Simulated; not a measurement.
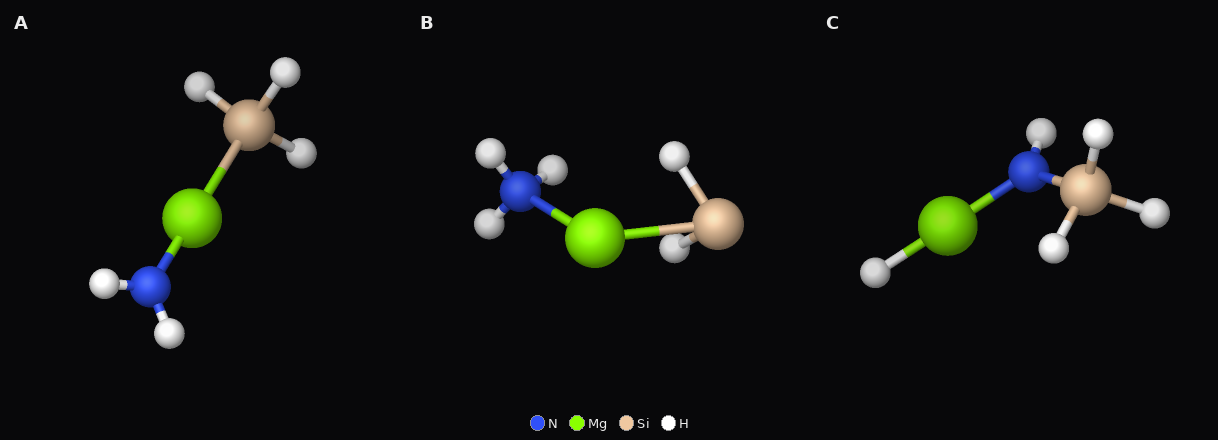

3 stationary structures of one formula. Geometries: PBE0-D4/def2-TZVP. Electronic energies: PBE-D4/def2-TZVPP, without zero-point energy. No frequency run is at hand to confirm each as a minimum. Each is one conformer, not always the lowest.

> Which is lowest in energy, and by how much?

C is lowest (Cs); A lies 0.236 eV above it, B lies 1.257 eV above it.

Run times: 3 timed runs behind this (PBE-D4/def2-TZVPP; inputs of 8 atoms) needed 1.8 to 2 s of wall time each, on 2 threads of Arm Neoverse V2. The hosts were shared with other jobs. The program was a development build.
